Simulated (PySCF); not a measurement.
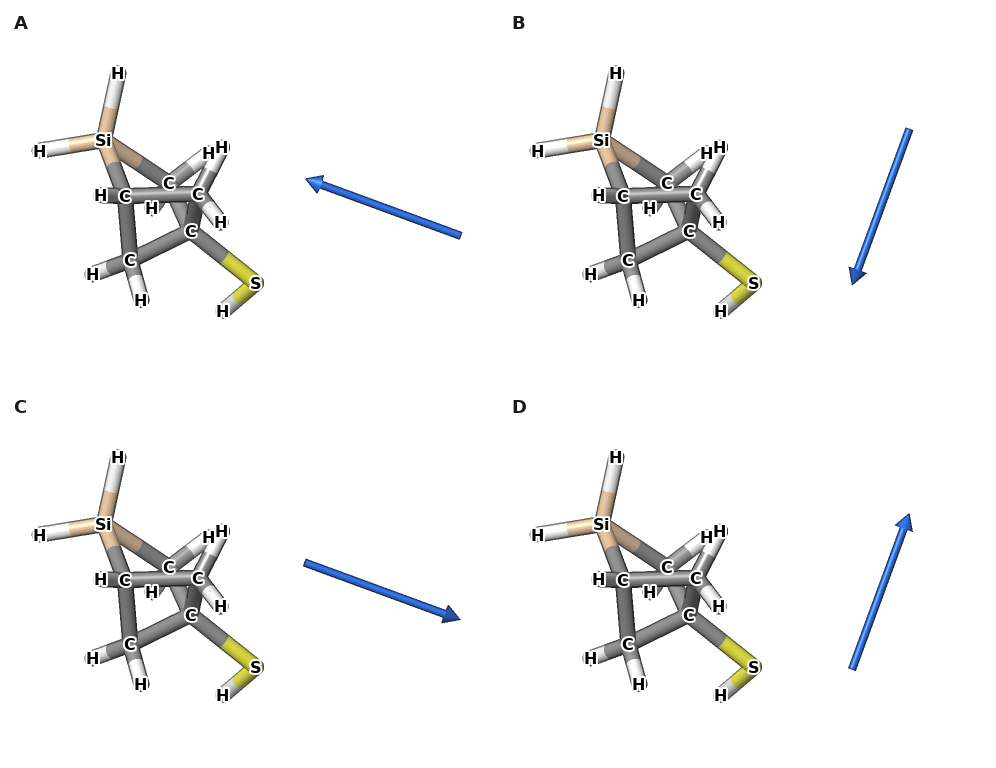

The same molecule four times, each with an arrow. Computed geometry: GFN2-xTB optimisation. No frequency run is at hand to confirm it as a minimum. Properties computed with PBE0/def2-SVPD, gas phase (PySCF 2.14.0).

**Which arrow points along the dipole moment, from the negative to the positive end?**

A. The dipole moment is 1.63 D.

The geometry is semi-empirical. Around Si such bond lengths and angles can be off by a tenth of an ångström or more and by several degrees, and values that hang on the shape move with them.

The TDDFT PBE0/def2-SVPD run behind this (17 atoms in its input) took 96 s on one thread of Arm Neoverse N1, with a peak memory of 0.93 GiB. The host was shared, so the time is rough.
